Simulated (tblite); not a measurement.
## Frequency calculation of C₄H₅N₃OSi (charge −1)

C₄H₅N₃OSi, charge −1, multiplicity 2, computed with GFN2-xTB harmonic vibrations, gas phase (tblite 0.8.0).

It belongs to a series of runs on one base structure; here: electron added.

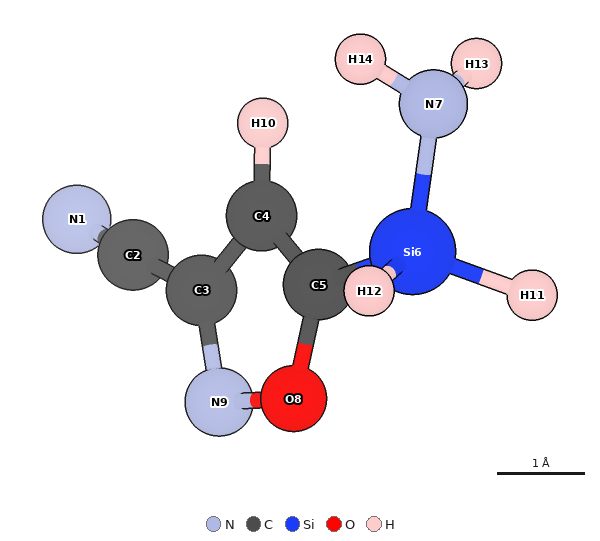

*The input geometry (ball-and-stick view, seen at a tilt; atoms are numbered from 1 in the order of the input).*

### The input
```
{"job": {"kind": "ir", "xc": "GFN2-xTB", "basis": "xTB"}, "charge": -1, "multiplicity": 2}
N     -4.144465     1.649421     0.413644
C     -3.268088     0.900748     0.250973
C     -2.173393     0.074391     0.067900
C     -0.835006     0.505230     0.102532
C     -0.058391    -0.614132    -0.118491
Si     1.759946    -0.868050    -0.203767
N      2.688163     0.595099     0.053820
O     -0.908455    -1.701543    -0.285364
N     -2.253773    -1.259206    -0.165532
H     -0.487715     1.510033     0.269019
H      2.270518    -1.346849    -1.511364
H      2.312690    -1.783739     0.822520
H      2.572105     1.296494    -0.662241
H      2.525186     1.041632     0.944184
```

The first line tells a small driver script what to run in tblite; the rest is the geometry in Å.

Launched with:
```bash
OMP_NUM_THREADS=1 python <driver script> task.json out
```

### Output
```
mode    cm-1     km/mol
  1      52.0      0.00
  2      83.8      4.80
  3      92.0     14.99
  4     150.4     16.09
  5     165.6      0.82
  6     190.8      9.50
  7     271.0     15.49
  8     399.0      6.72
  9     427.5     12.05
 10     447.1     64.94
 11     482.1     24.46
 12     537.2     23.99
 13     563.8      0.79
 14     580.3      1.13
 15     592.8     16.09
 16     665.7    122.66
 17     739.2    504.55
 18     775.6      1.74
 19     821.4    546.77
 20     841.1    314.71
 21     868.6     73.63
 22     907.8     33.80
 23     947.3     55.39
 24    1002.2     12.45
 25    1062.6    226.26
 26    1152.0    141.29
 27    1320.3     74.54
 28    1418.9    315.06
 29    1448.3    279.09
 30    1569.2     19.98
 31    2017.3    560.37
 32    2072.6    999.41
 33    2261.1   1513.53
 34    3100.8     74.82
 35    3456.9      9.47
 36    3482.0     17.25
```

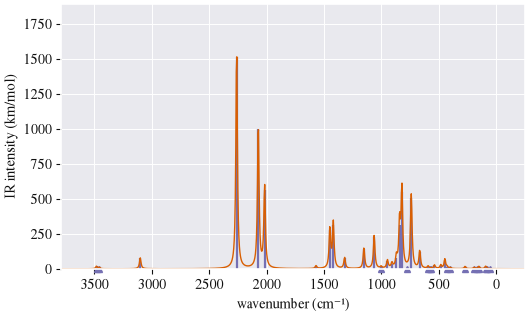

*Harmonic infrared spectrum, unscaled: sticks (degenerate modes added up, dark ones marked on the axis) with a Lorentzian envelope of 16 cm⁻¹ full width, scaled to the tallest stick.*

36 modes from 52 to 3482 cm⁻¹, none imaginary. The strongest line is at 2261 cm⁻¹ (1514 km/mol).

### Summary

```csv
quantity,value
outcome,converged
total energy,−701.7780 eV
zero-point energy,52.8460 kcal/mol
hardware,"1 CPU thread, shared host"
peak memory,0.18 GiB
```

The GFN2-xTB harmonic vibrations run behind this (14 atoms in its input) took 0.41 s on one thread of Arm Neoverse V2. The machine was shared with other jobs.
